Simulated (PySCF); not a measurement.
PO (doublet)

```xyz
2

P     0.0000    0.0000   -0.5023
O     0.0000    0.0000    0.9727
```

Computed with PBE0/def2-TZVPPD, non-relativistic Hamiltonian with scalar-relativistic core potentials where named, at a bond length of 1.475 Å (PySCF 2.14.0).

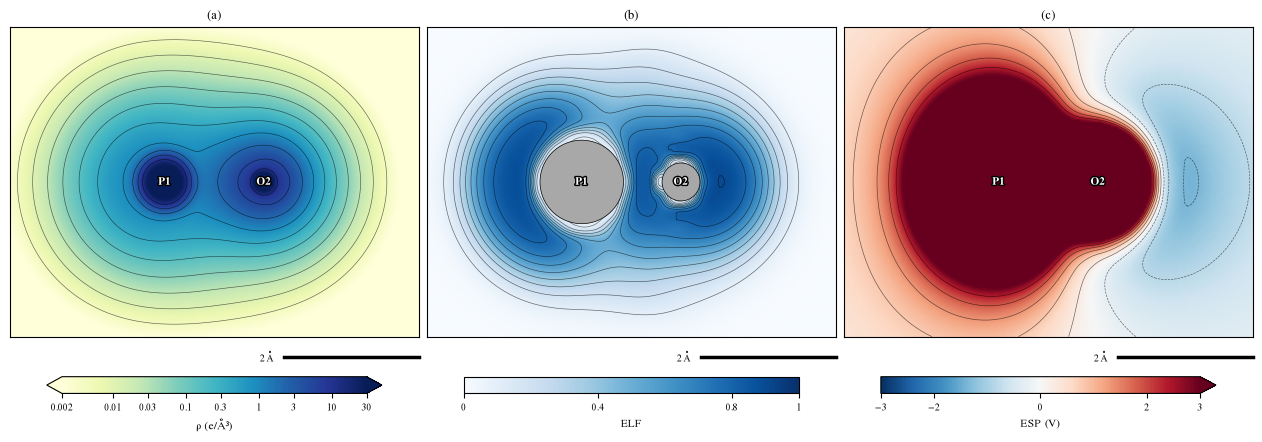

Figure 1. (a) total electron density; (b) electron localisation function; (c) electrostatic potential on a plane that holds the molecular axis. Grey discs cover the atomic cores in the ELF map.

**What do the fields say about this system?**

- The section cuts through P and O sites.
- P–O (1.47 Å): ρ is about 1.9 e/Å³ halfway; the ELF peaks at about 0.85 between the atoms (a polar covalent bond).
- The ELF also peaks beside O2 and P1, away from the bonds: non-bonding electrons, paired or unpaired.
- In this plane, outside the dense part of the molecule, the potential is most negative (−1.4 V) near O2.

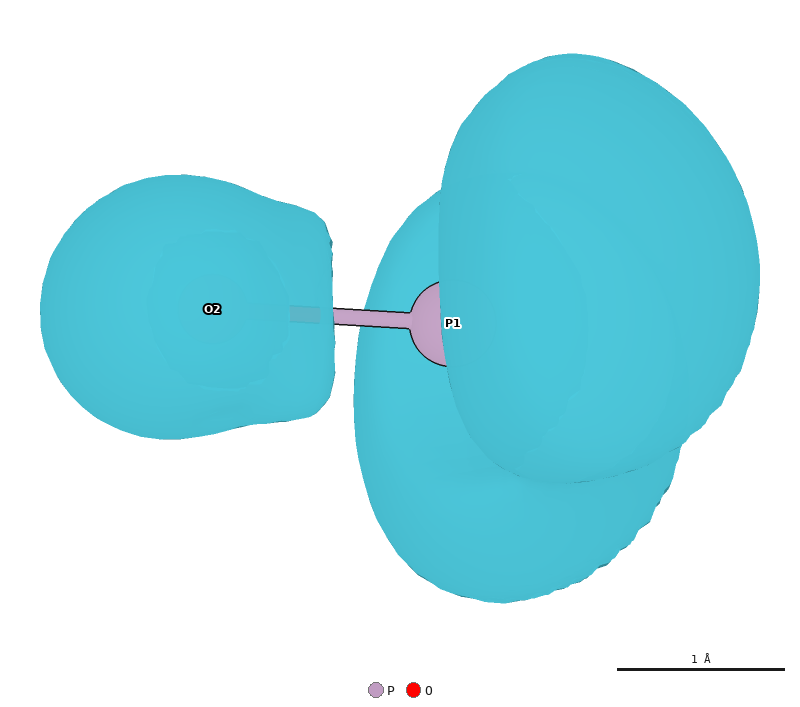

Figure 2. Isosurface of the ELF at 0.75 (cyan), seen from one side. Core shells and regions of very low density are left out.

**Where are the electrons localised?**

At this value the surface marks out one lobe on P, pointing away from the bonds (non-bonding electrons) and one region wrapped around O (its lone pairs, merged into a ring or cap).

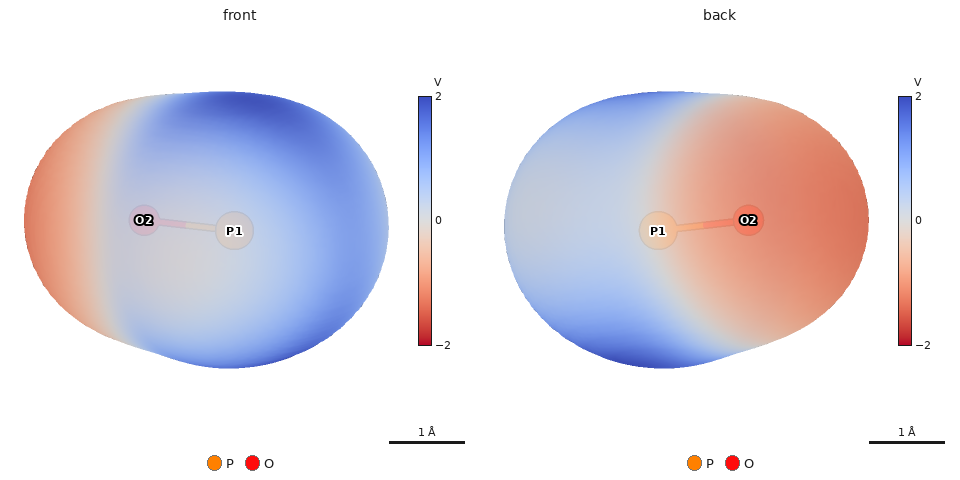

Figure 3. The electrostatic potential painted on the density surface at 0.002 e/bohr³, seen from the front and from behind; red is negative and blue positive.

**Where is the surface potential most negative and most positive?**

The most negative region (about −1.3 V, or −30 kcal/mol for a unit charge) lies over O2, the most positive (about +1.9 V, or +44 kcal/mol for a unit charge) over P1. O2 is a likely acceptor of a hydrogen bond.
